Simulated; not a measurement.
# CH6BClO: the cost of one run

Program: an electronic-structure code. Level of theory: RKS PBE-D4/def2-SVP. These are calculated values, not measurements.

## (1) The structure to begin with

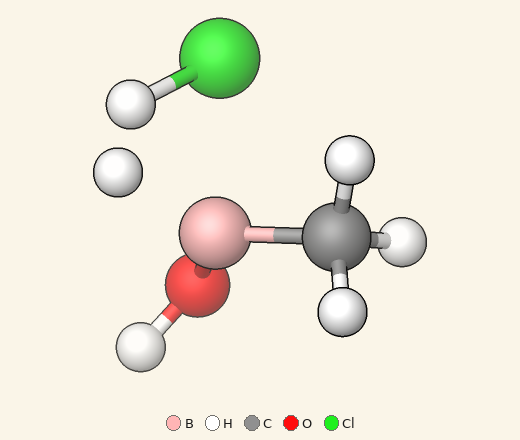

The starting structure, seen from a chosen angle (boron pink, hydrogen white, carbon grey, oxygen red, chlorine green).

Structure file:

```xyz
10

B     0.0000    0.0000    0.0000
H     0.0000    0.0000    1.5400
C     1.3856    0.0000   -0.8000
H     1.7152   -1.0462   -0.9702
H     1.2491    0.5080   -1.7774
H     2.1552    0.5381   -0.2082
O    -1.2211    0.0000   -0.7050
H    -1.7308   -0.8467   -0.4965
Cl    0.0968    2.0475    0.6811
H     0.0414    0.8758    1.6586
```

## (2) Pulling towards end A

Springs on the bonds that form and break draw the guess towards this end; the thresholds are loose.

The input, input.yaml:

```yaml
crystal:
  periodic: [false, false, false]
  atoms:
    - { symbol: B, position_ang: [0.0, 0.0, 0.0] }
    - { symbol: H, position_ang: [0.0, 0.0, 1.54] }
    - { symbol: C, position_ang: [1.3856, 0.0, -0.8] }
    - { symbol: H, position_ang: [1.7152, -1.0462, -0.9702] }
    - { symbol: H, position_ang: [1.2491, 0.508, -1.7774] }
    - { symbol: H, position_ang: [2.1552, 0.5381, -0.2082] }
    - { symbol: O, position_ang: [-1.2211, 0.0, -0.705] }
    - { symbol: H, position_ang: [-1.7308, -0.8467, -0.4965] }
    - { symbol: Cl, position_ang: [0.0968, 2.0475, 0.6811] }
    - { symbol: H, position_ang: [0.0414, 0.8758, 1.6586] }
basis:
  gaussian: { orbitals: def2-SVP }
hamiltonian:
  xc: pbe
  dispersion: d4
relax:
  f_tol: 0.15
  max_steps: 25
  restrain:
    - { distance: [0, 8], at: 3.06, k: 30.0 }
    - { distance: [9, 1], at: 1.86, k: 30.0 }
    - { distance: [0, 1], at: 1.19, k: 30.0 }
    - { distance: [9, 8], at: 1.37, k: 30.0 }
output:
  orbitals: {}
```

Run with:

```console
dft run input.yaml --threads 2 --pin off --max-ram 3072MiB --backend cpu --events-out ev --progress --plain --runs-dir out
```

What time and memory should one allow on 2 threads of Arm Neoverse V1, shared host?

About 16 s, with a peak of 0.14 GiB.
